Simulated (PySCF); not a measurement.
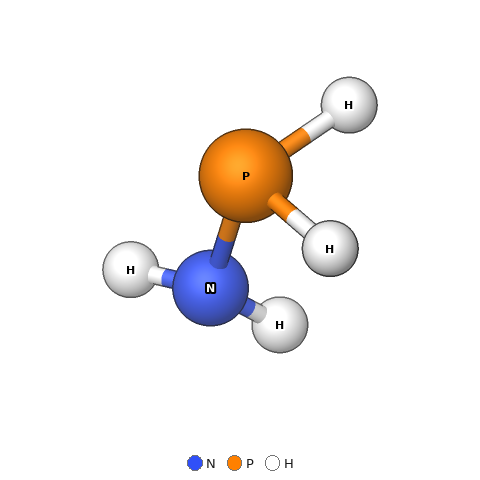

Structure of PNH₄ (phosphanamine), SMILES NP.

Simulated rotational absorption lines between 5 and 60 GHz at 8 K: rigid rotor with the equilibrium constants and dipole of one optimised conformer (PBE0-D3(BJ)/def2-SVP, PySCF), commonest isotopes; no centrifugal distortion, hyperfine structure, internal rotation or nuclear-spin weights; lines within 1 MHz of each other are summed.

What are the rotational constants, and what kind of rotor is it?

Rotational constants A, B, C = 93.15, 13.52, 13.25 GHz; Ray's κ = −0.99, a near-prolate asymmetric top.

Which dipole components drive the lines?

|μa|, |μb|, |μc| = 1.14, 0.62, 1.10 D; a-type lines carry 87 % of the intensity in this range.

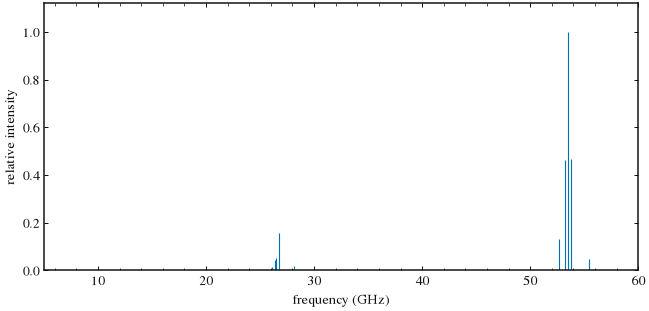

Caveats: coarse grid, loose stop and no frequency check, small forces are noise and the end may be a saddle.

Time and hardware: the PBE0-D3(BJ)/def2-SVP geometry optimisation behind this (6 atoms in its input) took 5.1 s of wall time on one thread of Arm Neoverse V1, with a peak memory of 0.26 GiB. The host was shared, so the time is rough.
